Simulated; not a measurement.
Single-point calculation of C2F3S (charge +1)

C2F3S, charge +1, computed with RPBE/aug-cc-pVDZ, RKS.

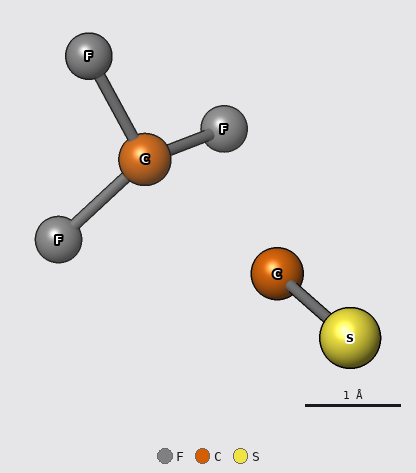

Figure 1. The input geometry (ball-and-stick view, seen at a tilt).

### Input
```yaml
crystal:
  periodic: [false, false, false]
  atoms:
    - symbol: F
      position_ang: [1.369490, -0.578840, 0.552180]
    - symbol: C
      position_ang: [0.386740, -0.254320, -0.266070]
    - symbol: F
      position_ang: [-0.119200, -1.346670, -0.810480]
    - symbol: F
      position_ang: [0.840650, 0.544160, -1.216320]
    - symbol: C
      position_ang: [-1.567880, 1.036680, 1.113720]
    - symbol: S
      position_ang: [-2.649580, 1.747520, 1.849240]
basis:
  gaussian:
    orbitals: aug-cc-pVDZ
total_charge: 1
hamiltonian:
  xc: {name: RPBE}
```

Hardware: 1 thread of Intel Xeon @ 2.70GHz, 189 GiB of memory available, shared host.

Run as:
```bash
dft run in.yaml --threads 1 --pin off --max-ram 2610MiB --events-out events.jsonl --progress --plain --runs-dir runs
```

### What the program printed
```
Functional definition: RPBE
  name "RPBE"
  parameter kappa = 0.804
  parameter beta = 0.06672455060314922
  exchange = rpbe_x(kappa = kappa, mu = beta*pi^2/3)
  correlation = pbe_c(beta = beta)
1336 factors; their error is unknown
mean field evaluation 1: about -21030.5432 eV, gradient 9.0e1 eV
mean field evaluation 2: about -20966.7278 eV, gradient 1.6e2 eV
mean field evaluation 4: about -21045.6541 eV, gradient 2.2e1 eV
mean field evaluation 8: about -21046.8186 eV, gradient 7.0e-1 eV
mean field evaluation 16: about -21046.7741 eV, gradient 2.2e-3 eV
mean field -21046.77409672 eV, -773.4546820386 hartree, gradient 6.2e-5 eV, S^2 0.000000; 0 other end points of the search recorded, 0 dependent functions left out
reference -21046.77415276 eV, -773.4546840979 hartree; 27, 27 occupied and 115, 115 virtual orbitals, 1336 factors
Total energy: -21046.77415276 eV, -773.4546840979 hartree
```

### Key numbers

```tsv
quantity	value
outcome	converged
total energy	−773.454684 hartree
basis functions	142
SCF solution under orbital rotations	stable
wall time	3.3 s
peak memory	0.18 GiB
```
